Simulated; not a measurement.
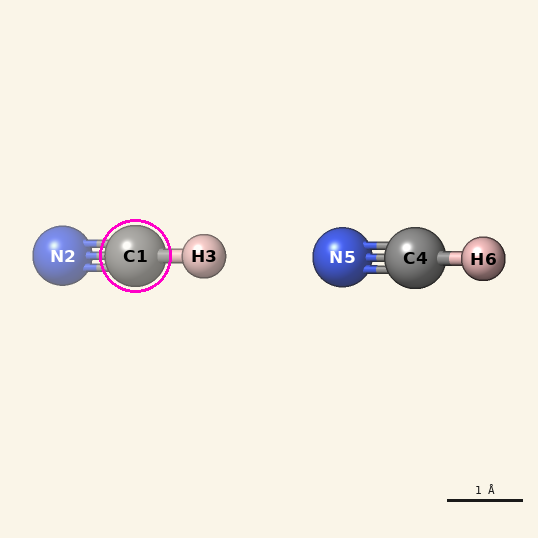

Orthographic view. Atoms fade into the background with distance from the viewer. Computed geometry: PBE0-D4/def2-TZVP optimisation.

### Which atoms are bonded to the circled atom?

The circled atom is C1; it is bonded to N2, H3.

### Which atom is nearest the viewer?

H6, 1.7 Å in front of the mean position.

### Which two atoms are farthest apart in space?

N2 and H6, 6.61 Å.

### Which atom is farthest from the viewer?

N2, 1.7 Å behind the mean position.

The PBE0-D4/def2-TZVP relaxation behind this (6 atoms in its input) took 14 s on 2 threads of Intel Xeon Platinum 8259CL. The host was shared, so the time is rough. The program was a development build.
